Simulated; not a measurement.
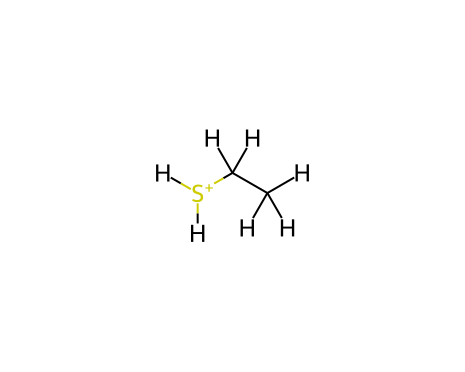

State: charge +1, singlet. Computed geometry: PBE0-D4/def2-TZVP optimisation. No frequency run is at hand to confirm it as a minimum. Level of theory: RKS B3LYP-D4/def2-TZVPP.

Predict the main results.

The species is C2H7S(+) (`CC[SH2+]`).
- dispersion correction: −20.4 kJ/mol

The B3LYP-D4/def2-TZVPP run behind this (10 atoms in its input) took 5 s of wall time on 2 threads of Intel Xeon Platinum 8259CL. The host was shared with other jobs. The program was a development build.
